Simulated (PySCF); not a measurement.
## Run report: At, atomic calculation

- system: At, configuration 1s2 2s2 2p6 3s2 3p6 3d10 4s2 4p6 4d10 4f14 5s2 5p6 5d10 6s2 6p5, multiplicity 2.
- method: unrestricted HF, def2-SVP with ECP60, scalar-relativistic core potential (PySCF)

Input file:
```python
from pyscf import gto, scf, dft, mp, cc
import basis_set_exchange as bse
txt = bse.get_basis("def2-SVP", elements=["At"], fmt="nwchem", header=False)
cut = txt.index("\nECP")
mol = gto.M(atom="At 0 0 0", charge=0, spin=1, symmetry="D2h",
            basis=gto.basis.parse(txt[:cut]),
            ecp={"At": gto.basis.parse_ecp(txt[cut:])})
mf = scf.UHF(mol)
mf.irrep_nelec = {'Ag': (4, 4), 'B1g': (1, 1), 'B2g': (1, 1), 'B3g': (1, 1), 'B1u': (2, 2), 'B2u': (2, 2), 'B3u': (2, 1)}
mf.kernel()
```

The script is an equivalent of what the driver set up; the driver computed the properties (radii, ⟨L²⟩, response) afterwards. It also set what the script leaves out: max_cycle = 50, level_shift = 0.5, guess = 1e. It held the occupations shell by shell, which the script's counts by irreducible representation don't always enforce.

Hardware: 1 thread of Arm Neoverse V1, 23 GiB of memory available, shared host.

Launched within a batch (the task file carries these settings):
```bash
OMP_NUM_THREADS=1 python <driver script> TASK.json OUT
```

The program's output (extracts):
```
damping factor = 0
level_shift factor = 0.5
DIIS = <class 'pyscf.scf.diis.CDIIS'>
diis_start_cycle = 1
diis_space = 10
diis_damp = 0
SCF conv_tol = 1e-09
SCF conv_tol_grad = None
number electrons alpha = 13  beta = 12
irrep_nelec {'Ag': (4, 4), 'B1g': (1, 1), 'B2g': (1, 1), 'B3g': (1, 1), 'B1u': (2, 2), 'B2u': (2, 2), 'B3u': (2, 1)}
alpha HOMO (B2u) = 0.195342260882405  LUMO (B3u) = 0.961768792233823
  HOMO = 0.220550704042  LUMO = 0.671716880241  gap/eV = 12.27686
cycle= 1 E= -261.1103829235  delta_E= -5.5  |g|= 0.526  |ddm|= 5.67
alpha HOMO (B1u) = -0.2435204993994  LUMO (Ag) = 0.973816219802577
  HOMO = -0.221481829583  LUMO = 0.557481934932  gap/eV = 21.19668
cycle= 2 E= -261.315207201747  delta_E= -0.205  |g|= 0.196  |ddm|= 1.25
alpha HOMO (B1u) = -0.36240143324522  LUMO (Ag) = 0.901450815296335
  HOMO = -0.340426181653  LUMO = 0.46937225991  gap/eV = 22.03574
cycle= 3 E= -261.347492292828  delta_E= -0.0323  |g|= 0.0742  |ddm|= 0.398
alpha HOMO (B2u) = -0.367837106290336  LUMO (Ag) = 0.89307970002059
  HOMO = -0.346533156006  LUMO = 0.461406073837  gap/eV = 21.98515
cycle= 4 E= -261.352615739383  delta_E= -0.00512  |g|= 0.0258  |ddm|= 0.163
alpha HOMO (B1u) = -0.375317370247117  LUMO (Ag) = 0.885122952669954
  HOMO = -0.354328576129  LUMO = 0.453461298981  gap/eV = 21.98108
cycle= 5 E= -261.353276227085  delta_E= -0.00066  |g|= 0.00917  |ddm|= 0.0538
alpha HOMO (B1u) = -0.375390649602301  LUMO (Ag) = 0.884236056675422
  HOMO = -0.354716183847  LUMO = 0.45298045624  gap/eV = 21.97855
cycle= 6 E= -261.353365056663  delta_E= -8.88e-05  |g|= 0.00346  |ddm|= 0.0206
alpha HOMO (B1u) = -0.375347765727533  LUMO (Ag) = 0.884021251166014
  HOMO = -0.354810386911  LUMO = 0.452892309051  gap/eV = 21.97871
cycle= 7 E= -261.353377706413  delta_E= -1.26e-05  |g|= 0.00127  |ddm|= 0.0083
alpha HOMO (B2u) = -0.37532695980346  LUMO (Ag) = 0.884002339763847
  HOMO = -0.354843780983  LUMO = 0.452884785441  gap/eV = 21.97941
cycle= 8 E= -261.353379380679  delta_E= -1.67e-06  |g|= 0.000464  |ddm|= 0.00301
alpha HOMO (B1u) = -0.375320582529683  LUMO (Ag) = 0.884000195329896
  HOMO = -0.354850639479  LUMO = 0.452885721997  gap/eV = 21.97963
cycle= 9 E= -261.353379598615  delta_E= -2.18e-07  |g|= 0.000166  |ddm|= 0.00105
alpha HOMO (B1u) = -0.375319730033948  LUMO (Ag) = 0.883998079365148
  HOMO = -0.354851615633  LUMO = 0.452884610524  gap/eV = 21.97962
cycle= 10 E= -261.353379626125  delta_E= -2.75e-08  |g|= 5.99e-05  |ddm|= 0.000365
alpha HOMO (B2u) = -0.375319884646097  LUMO (Ag) = 0.883997991699764
  HOMO = -0.354851389151  LUMO = 0.452884419091  gap/eV = 21.97961
cycle= 11 E= -261.353379629639  delta_E= -3.51e-09  |g|= 2.14e-05  |ddm|= 0.000129
alpha HOMO (B1u) = -0.375319973552576  LUMO (Ag) = 0.883997900552244
  HOMO = -0.35485132198  LUMO = 0.452884275092  gap/eV = 21.97961
cycle= 12 E= -261.353379630083  delta_E= -4.43e-10  |g|= 7.69e-06  |ddm|= 4.52e-05
converged SCF energy = -261.353379630083  <S^2> = 0.75447137  2S+1 = 2.0044664
```

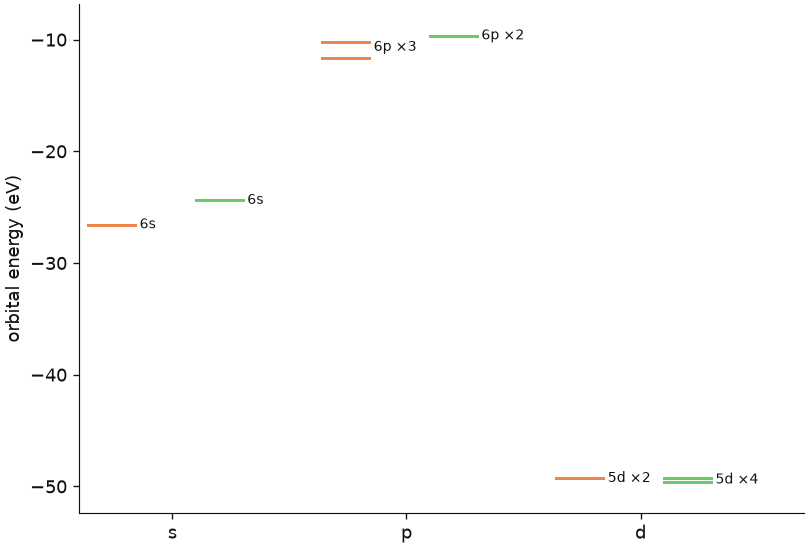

*Orbital energies of the mean field, from the top down to −49.6 eV, by angular momentum, α spin at the left of each column and β at the right; ×n counts the orbitals under one label.*

The highest filled orbital is 6p β at −9.66 eV, the lowest empty one p β at 12.3 eV.

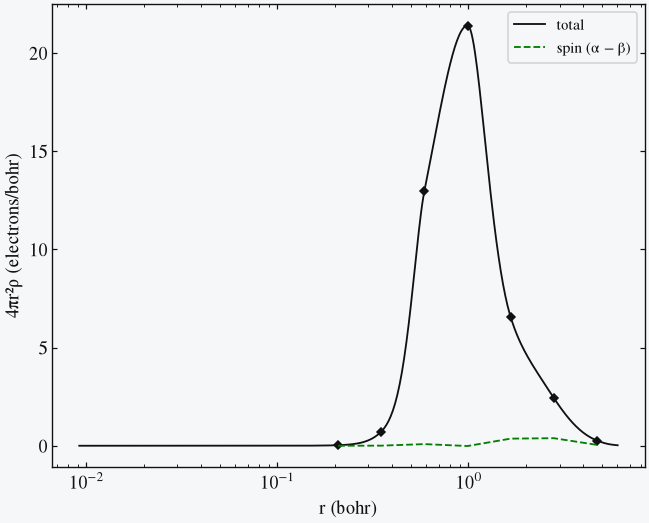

*Spherically averaged radial density 4πr²ρ of the mean field (valence electrons alone, under a core potential) and its spin part; markers are the stored points, which are sparse, and the line is a monotone interpolation between them.*

The largest stored value is 21.4 electrons/bohr at r = 0.99 bohr. Root-mean-square radii of the shells: 5s 0.851, 5p 0.960, 5d 1.20, 6s 2.14, 6p 2.80 bohr.

Results in brief:

```
                                                quantity                value
                                                 outcome            converged
total energy (valence electrons, under a core potential)  −261.353380 hartree
                                                    ⟨S²⟩                0.754
                                                    ⟨L²⟩                 2.01
                                          SCF iterations                   12
```

Remarks:

Caveats: level shift left on, which raises the virtual orbital energies.

The PySCF run behind this needed 0.11 s of wall time on one thread of Arm Neoverse V1. The machine was shared with other jobs, which can slow a run. Work shared with other runs, such as the integrals, isn't counted.
